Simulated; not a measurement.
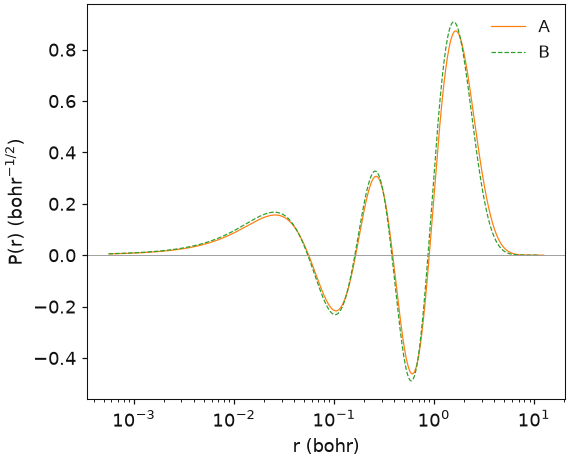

Two nuclei with the same 87 electrons, [Rn] 7s1, were computed: Z = 88.5 with 87 electrons; Z = 89.5 with 87 electrons. Level of theory: Dirac Kohn-Sham, PBEsol, spin-unpolarised, spherical densities, finite nucleus. Computed with the in-house radial solver.

The plot shows P(r) = r R(r) of the 6p1/2 orbital in both runs (large components where relativistic).

Q: Which curve belongs to which run?

Answer: A is Z = 88.5 with 87 electrons (⟨r⟩ = 1.85 bohr, eigenvalue −32.5 eV); B is Z = 89.5 with 87 electrons (⟨r⟩ = 1.74 bohr, eigenvalue −45.8 eV). The larger nuclear charge pulls the orbital in.

Timing: two timed runs behind this took 0.23 s of wall time each, on one thread (processor not recorded).
